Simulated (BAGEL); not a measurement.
**One shape, several levels: singlet Si2H4Cl−**

We compute a comparison of 6 runs (HF/STO-3G, HF/aug-cc-pVDZ, B3LYP/6-31G*, B3LYP/aug-cc-pVDZ, PBE0/aug-cc-pVDZ, RI-MP2/aug-cc-pVDZ) of singlet Si2H4Cl−. 

The calculation is run with BAGEL 1.2.2.

2 further runs of the same task are left out: 2 set aside as unsound or not needed.

## Step 1: Starting point

Si2H4Cl−: 7 atoms, total charge -1, spin state singlet. SMILES of the parent species: `[SiH2][SiH2]Cl`. Geometry: relaxed at PBE0-D4/def2-TZVP. This is one conformer, not always the lowest. That shape belongs to the parent species and isn't relaxed for this state.

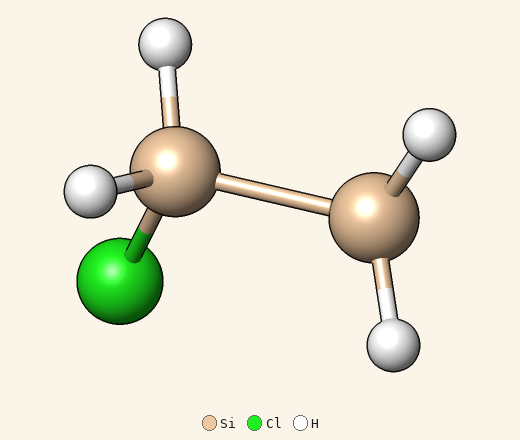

The structure, seen from a chosen angle (silicon light orange, chlorine green, hydrogen white).

## Step 2: The energy at HF/STO-3G (density fitting with qzvpp-jkfit) (run 1)

hf.json

```json
{ "bagel" : [

{
  "title" : "molecule",
  "basis" : "sto-3g",
  "df_basis" : "qzvpp-jkfit",
  "angstrom" : true,
  "geometry" : [
    { "atom" : "Si", "xyz" : [   -1.304600,    0.197100,   -0.490100 ] },
    { "atom" : "Si", "xyz" : [    0.776300,   -0.077600,    0.507200 ] },
    { "atom" : "Cl", "xyz" : [    0.893700,   -2.004700,    1.231800 ] },
    { "atom" : "H", "xyz" : [   -1.568700,   -0.750400,   -1.605500 ] },
    { "atom" : "H", "xyz" : [   -1.580900,    1.597700,   -0.913100 ] },
    { "atom" : "H", "xyz" : [    0.925300,    0.861100,    1.647000 ] },
    { "atom" : "H", "xyz" : [    1.920200,    0.108800,   -0.423000 ] }
  ]
},
{
  "title" : "hf",
  "charge" : -1
},
{
  "title" : "print",
  "file" : "orbitals.molden",
  "orbitals" : true
}

]}
```

Run with:

```
$ BAGEL_NUM_THREADS=1 BAGEL hf.json > hf.out
```

Log:

```text
* using 1 threads per process

  ===============================================================
  ===============================================================

  *** Geometry ***

  { "atom" : "Si", "xyz" : [     -2.465337,      0.372465,     -0.926155 ] },
  { "atom" : "Si", "xyz" : [      1.466994,     -0.146643,      0.958469 ] },
  { "atom" : "Cl", "xyz" : [      1.688848,     -3.788334,      2.327765 ] },
  { "atom" : "H", "xyz" : [     -2.964413,     -1.418050,     -3.033955 ] },
  { "atom" : "H", "xyz" : [     -2.987468,      3.019215,     -1.725509 ] },
  { "atom" : "H", "xyz" : [      1.748564,      1.627243,      3.112379 ] },
  { "atom" : "H", "xyz" : [      3.628652,      0.205602,     -0.799354 ] },

  Number of auxiliary basis functions:      456

  Since a DF basis is specified, we compute 2- and 3-index integrals:
    o Being stored without compression. Storage requirement is 0.004 GB

  Number of basis functions:       31
  Number of electrons      :       49

    * METHOD: MOLECULE                             0.63

  *** RHF ***

  === Nuclear Repulsion ===
   181.6274829983

      * DIIS with orbital gradients will be used.

  === RHF iteration (sto-3g) ===
      0      -1027.89307020          0.00908771           0.06
      1      -1027.93690074          0.00181789           0.06
      2      -1027.93889556          0.00050099           0.04
      3      -1027.93920935          0.00010671           0.06
      4      -1027.93923416          0.00003205           0.10
      5      -1027.93923691          0.00000863           0.11
      6      -1027.93923709          0.00000141           0.14
      7      -1027.93923710          0.00000021           0.08
      8      -1027.93923710          0.00000005           0.10
      9      -1027.93923710          0.00000001           0.06
    * SCF iteration converged.

    * Permanent dipole moment:
           (   -1.869751,     0.149246,    -0.562356) a.u.

    * METHOD: HF                                   1.09

    * METHOD: PRINT                                0.01

  ===============================================================
```

Run time: 2.3 s. Hardware: 1 thread of Intel Xeon at 2.50GHz (Skylake/Cascade Lake), shared host.

## Step 3: A single-point energy at HF/aug-cc-pVDZ (density fitting with qzvpp-jkfit) (run 2)

input.json

```json
{ "bagel" : [

{
  "title" : "molecule",
  "basis" : "aug-cc-pvdz.json",
  "df_basis" : "qzvpp-jkfit",
  "angstrom" : true,
  "geometry" : [
    { "atom" : "Si", "xyz" : [      -1.304600,       0.197100,      -0.490100 ] },
    { "atom" : "Si", "xyz" : [       0.776300,      -0.077600,       0.507200 ] },
    { "atom" : "Cl", "xyz" : [       0.893700,      -2.004700,       1.231800 ] },
    { "atom" : "H", "xyz" : [      -1.568700,      -0.750400,      -1.605500 ] },
    { "atom" : "H", "xyz" : [      -1.580900,       1.597700,      -0.913100 ] },
    { "atom" : "H", "xyz" : [       0.925300,       0.861100,       1.647000 ] },
    { "atom" : "H", "xyz" : [       1.920200,       0.108800,      -0.423000 ] }
  ]
},

{
  "title" : "hf",
  "charge" : -1
},

{
  "title" : "print",
  "file" : "orbitals.molden",
  "orbitals" : true
}

]}
```

The basis set aug-cc-pVDZ is read from a file made from the Basis Set Exchange's data (not shown).

Run with:

```
$ BAGEL_NUM_THREADS=1 BAGEL input.json > input.out
```

Log:

```text
* using 1 threads per process

  ===============================================================
  ===============================================================

  *** Geometry ***

  { "atom" : "Si", "xyz" : [     -2.465337,      0.372465,     -0.926155 ] },
  { "atom" : "Si", "xyz" : [      1.466994,     -0.146643,      0.958469 ] },
  { "atom" : "Cl", "xyz" : [      1.688848,     -3.788334,      2.327765 ] },
  { "atom" : "H", "xyz" : [     -2.964413,     -1.418050,     -3.033955 ] },
  { "atom" : "H", "xyz" : [     -2.987468,      3.019215,     -1.725509 ] },
  { "atom" : "H", "xyz" : [      1.748564,      1.627243,      3.112379 ] },
  { "atom" : "H", "xyz" : [      3.628652,      0.205602,     -0.799354 ] },

  Number of auxiliary basis functions:      456

  Since a DF basis is specified, we compute 2- and 3-index integrals:
    o Being stored without compression. Storage requirement is 0.050 GB

  Number of basis functions:      117
  Number of electrons      :       49

    * METHOD: MOLECULE                             0.98

  *** RHF ***

  === Nuclear Repulsion ===
   181.6274829983

      * DIIS with orbital gradients will be used.

  === RHF iteration (aug-cc-pvdz.json) ===
      0      -1039.62050473          0.00819658           0.53
      1      -1039.70382753          0.00354141           0.32
      2      -1039.71620944          0.00109573           0.25
      3      -1039.71789389          0.00022846           0.26
      4      -1039.71799625          0.00010959           0.31
      5      -1039.71802479          0.00003769           0.33
      6      -1039.71802887          0.00001225           0.35
      7      -1039.71802921          0.00000452           0.47
      8      -1039.71802926          0.00000129           0.37
      9      -1039.71802927          0.00000047           0.27
     10      -1039.71802927          0.00000016           0.31
     11      -1039.71802927          0.00000006           0.30
     12      -1039.71802927          0.00000002           0.40
     13      -1039.71802927          0.00000001           0.24
    * SCF iteration converged.

    * Permanent dipole moment:
           (   -2.065814,     0.638657,    -0.672341) a.u.

    * METHOD: HF                                   5.69

    * METHOD: PRINT                                0.07

  ===============================================================
```

Wall time 7.5 s (1 thread of Intel Xeon at 2.50GHz (Skylake/Cascade Lake), shared host).

Runs 3 to 5 aren't shown in full; the table further down has their settings and results.

## Step 4: A single-point energy at RI-MP2/aug-cc-pVDZ (density fitting with qzvpp-jkfit) (run 6)

calc.json

```json
{ "bagel" : [

{
  "title" : "molecule",
  "basis" : "aug-cc-pvdz.json",
  "df_basis" : "qzvpp-jkfit",
  "angstrom" : "true",
  "geometry" : [
    { "atom" : "Si", "xyz" : [   -1.304600,    0.197100,   -0.490100 ] },
    { "atom" : "Si", "xyz" : [    0.776300,   -0.077600,    0.507200 ] },
    { "atom" : "Cl", "xyz" : [    0.893700,   -2.004700,    1.231800 ] },
    { "atom" : "H", "xyz" : [   -1.568700,   -0.750400,   -1.605500 ] },
    { "atom" : "H", "xyz" : [   -1.580900,    1.597700,   -0.913100 ] },
    { "atom" : "H", "xyz" : [    0.925300,    0.861100,    1.647000 ] },
    { "atom" : "H", "xyz" : [    1.920200,    0.108800,   -0.423000 ] }
  ]
},
{ "title" : "hf", "charge" : -1 },
{ "title" : "mp2", "charge" : -1, "ncore" : 15 }

]}
```

The basis set aug-cc-pVDZ is read from a file made from the Basis Set Exchange's data (not shown).

Run with:

```
$ BAGEL_NUM_THREADS=1 BAGEL calc.json > calc.out
```

Log:

```text
* using 1 threads per process

  ===============================================================
  ===============================================================

  *** Geometry ***

  { "atom" : "Si", "xyz" : [     -2.465337,      0.372465,     -0.926155 ] },
  { "atom" : "Si", "xyz" : [      1.466994,     -0.146643,      0.958469 ] },
  { "atom" : "Cl", "xyz" : [      1.688848,     -3.788334,      2.327765 ] },
  { "atom" : "H", "xyz" : [     -2.964413,     -1.418050,     -3.033955 ] },
  { "atom" : "H", "xyz" : [     -2.987468,      3.019215,     -1.725509 ] },
  { "atom" : "H", "xyz" : [      1.748564,      1.627243,      3.112379 ] },
  { "atom" : "H", "xyz" : [      3.628652,      0.205602,     -0.799354 ] },

  Number of auxiliary basis functions:      456

  Since a DF basis is specified, we compute 2- and 3-index integrals:
    o Being stored without compression. Storage requirement is 0.050 GB

  Number of basis functions:      117
  Number of electrons      :       49

    * METHOD: MOLECULE                             1.25

  *** RHF ***

  === Nuclear Repulsion ===
   181.6274829983

      * DIIS with orbital gradients will be used.

  === RHF iteration (aug-cc-pvdz.json) ===
      0      -1039.62050473          0.00819658           0.48
      1      -1039.70382753          0.00354141           0.26
      2      -1039.71620944          0.00109573           0.28
      3      -1039.71789389          0.00022846           0.24
      4      -1039.71799625          0.00010959           0.23
      5      -1039.71802479          0.00003769           0.24
      6      -1039.71802887          0.00001225           0.28
      7      -1039.71802921          0.00000452           0.28
      8      -1039.71802926          0.00000129           0.28
      9      -1039.71802927          0.00000047           0.26
     10      -1039.71802927          0.00000016           0.25
     11      -1039.71802927          0.00000006           0.25
     12      -1039.71802927          0.00000002           0.19
     13      -1039.71802927          0.00000001           0.25
    * SCF iteration converged.

    * Permanent dipole moment:
           (   -2.065814,     0.638657,    -0.672341) a.u.

    * METHOD: HF                                   4.64

  *** RHF ***

  === Nuclear Repulsion ===
   181.6274829983

      * DIIS with orbital gradients will be used.

  === RHF iteration (aug-cc-pvdz.json) ===
      0      -1039.71802927          0.00000001           0.27
    * SCF iteration converged.

    * Permanent dipole moment:
           (   -2.065815,     0.638657,    -0.672341) a.u.

  === DF-MP2 calculation ===

    * freezing 15 orbitals
    * 3-index integral transformation done
    * assembly done

      MP2 correlation energy:   -0.3732502475      0.16

      MP2 total energy:       -1040.0912795135

    * METHOD: MP2                                  0.79

  ===============================================================
```

Wall time 7.5 s (1 thread of Intel Xeon at 2.50GHz (Skylake/Cascade Lake), shared host).

## Step 5: The series

| run | level | frozen core orbitals | energy (Eh) | HOMO energy (eV) | LUMO energy (eV) | HOMO–LUMO gap (eV) | wall time |
| --- | --- | --- | --- | --- | --- | --- | --- |
| 1 | HF/STO-3G (density fitting with qzvpp-jkfit) | – | -1027.939237 | 4.18 | 15.20 | 11.02 | 2.3 s |
| 2 | HF/aug-cc-pVDZ (density fitting with qzvpp-jkfit) | – | -1039.718029 | -1.37 | 3.81 | 5.17 | 7.5 s |
| 3 | B3LYP/6-31G* (density fitting with qzvpp-jkfit, spherical functions) | – | -1041.617281 | 1.02 | 4.37 | 3.35 | 20 s |
| 4 | B3LYP/aug-cc-pVDZ (density fitting with qzvpp-jkfit) | – | -1041.693528 | 0.37 | 2.88 | 2.50 | 41 s |
| 5 | PBE0/aug-cc-pVDZ (density fitting with qzvpp-jkfit) | – | -1041.239535 | 0.22 | 3.02 | 2.80 | 30 s |
| 6 | RI-MP2/aug-cc-pVDZ (density fitting with qzvpp-jkfit) | 15 | -1040.091280 | – | – | – | 7.5 s |

## Step 6: Outcome

```
                                           quantity           value
                                run 6: total energy  -1040.09128 Eh
run 6: correlation energy (15 core orbitals frozen)      -373.3 mEh
```

What this shows: Over runs 1, 2, 3, 4, 5 the HOMO–LUMO gap runs from 2.50 eV (B3LYP/aug-cc-pVDZ) to 11.02 eV (HF/STO-3G). The two ends differ in method and basis. The empty levels of an anion lie above zero and hang on the basis. Totals of different functionals can't be ranked against each other. In runs 1, 3, 4, 5 the HOMO lies above zero, so the outermost electron may be held by the basis alone. In run 1 the basis is minimal, so the values are rough. All runs together took 1.8 min, the longest 41 s.
